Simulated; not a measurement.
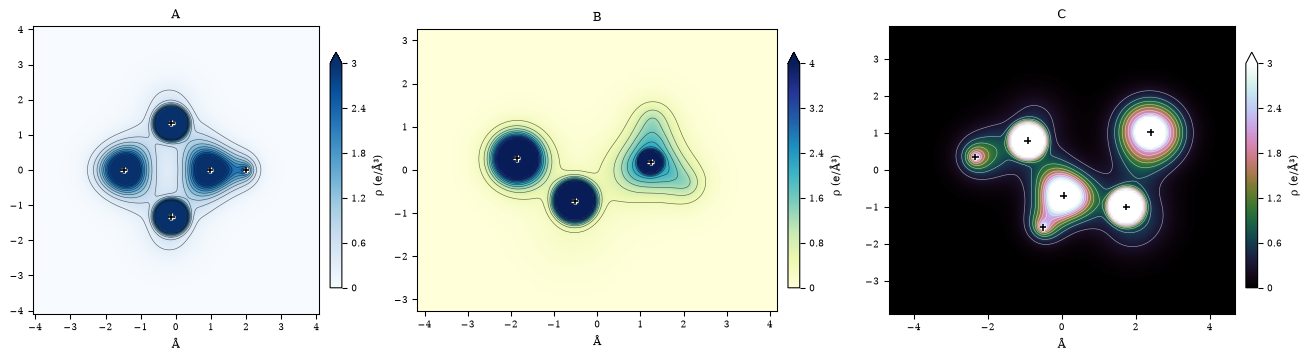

The total electron density of 3 systems, each on a plane through atoms (crosses mark nuclei in the plane).

Theory: isolated molecule in a Gaussian basis; Kohn-Sham density functional theory, functional PBE0.

System 1: CH₂AlClF (SMILES [F][Al]1[CH2][Cl]->1) (doublet), the plane of atoms C1, Al2 and F4. Geometry: PBE0-D3(BJ)/def2-SVP.

```xyz
6

C    -1.4335    0.2946    1.0347
Al   -0.4905    1.2558    2.4820
Cl    0.1985   -0.3580    0.5004
F     0.0500    2.7983    2.1260
H    -1.8453    0.8733    0.1967
H    -2.0702   -0.5683    1.2658
```

System 2: H₇N₂Si₂ (charge +1), the plane of atoms Si3, N1 and Si4. Geometry: r2SCAN-D4/def2-SVP.

```json
{"atom": "N", "x (Å)": "1.2119", "y (Å)": "-2.3767", "z (Å)": "1.6139"}
{"atom": "N", "x (Å)": "0.6294", "y (Å)": "-0.8739", "z (Å)": "-0.2395"}
{"atom": "Si", "x (Å)": "1.6794", "y (Å)": "-2.4433", "z (Å)": "-0.0524"}
{"atom": "Si", "x (Å)": "0.2203", "y (Å)": "-0.9568", "z (Å)": "1.6115"}
{"atom": "H", "x (Å)": "1.4532", "y (Å)": "-2.9992", "z (Å)": "2.3816"}
{"atom": "H", "x (Å)": "1.0836", "y (Å)": "-3.4974", "z (Å)": "-0.9026"}
{"atom": "H", "x (Å)": "3.0770", "y (Å)": "-2.1033", "z (Å)": "-0.3990"}
{"atom": "H", "x (Å)": "-0.1770", "y (Å)": "-0.9571", "z (Å)": "-0.8724"}
{"atom": "H", "x (Å)": "1.1423", "y (Å)": "-0.0346", "z (Å)": "-0.5396"}
{"atom": "H", "x (Å)": "0.7513", "y (Å)": "0.2661", "z (Å)": "2.2531"}
{"atom": "H", "x (Å)": "-1.2428", "y (Å)": "-1.1273", "z (Å)": "1.7503"}
```

System 3: ClH₄NSi₂ (SMILES [SiH3]N[Si]Cl), the plane of atoms Si3, N2 and Si4. Geometry: PBE0-D3(BJ)/pcseg-1.

```yaml
atoms:
  - { symbol: Cl, position_ang: [-1.9867, -0.0125, -0.6723] }
  - { symbol: N, position_ang: [0.4204, -0.6391, 0.8490] }
  - { symbol: Si, position_ang: [-0.9637, -1.5531, 0.3747] }
  - { symbol: Si, position_ang: [0.9130, 1.0471, 0.5905] }
  - { symbol: H, position_ang: [1.0658, 1.3408, -0.8593] }
  - { symbol: H, position_ang: [-0.0676, 1.9871, 1.1958] }
  - { symbol: H, position_ang: [1.0895, -1.1874, 1.3893] }
  - { symbol: H, position_ang: [2.2314, 1.1880, 1.2732] }
```

Which map belongs to which system?

Answer. Panel A is system 2, H₇N₂Si₂: the plane holds N, Si and H. Si–N (1.73 Å): the density is about 1.1 e/Å³ at the midpoint. Panel B is system 1, CH₂AlClF: the plane holds C, Al and F. Al–F (1.67 Å): ρ at the midpoint is about 0.85 e/Å³. Panel C is system 3, ClH₄NSi₂: the plane holds Cl, N, Si and H. Si–N (1.73 Å): ρ at the midpoint is about 1.1 e/Å³.

Time and hardware: 3 timed runs behind this (inputs of 6 to 11 atoms) took 9.9 to 21 s of wall time each, on 1 to 2 threads of Intel Xeon Platinum 8259CL (Skylake/Cascade Lake). Launch command of the longest: `dft run input.yaml --threads 1 --pin off --max-ram 2610MiB --events-out events.jsonl --progress --plain --runs-dir runs`. The hosts were shared with other jobs. The program was a development build.
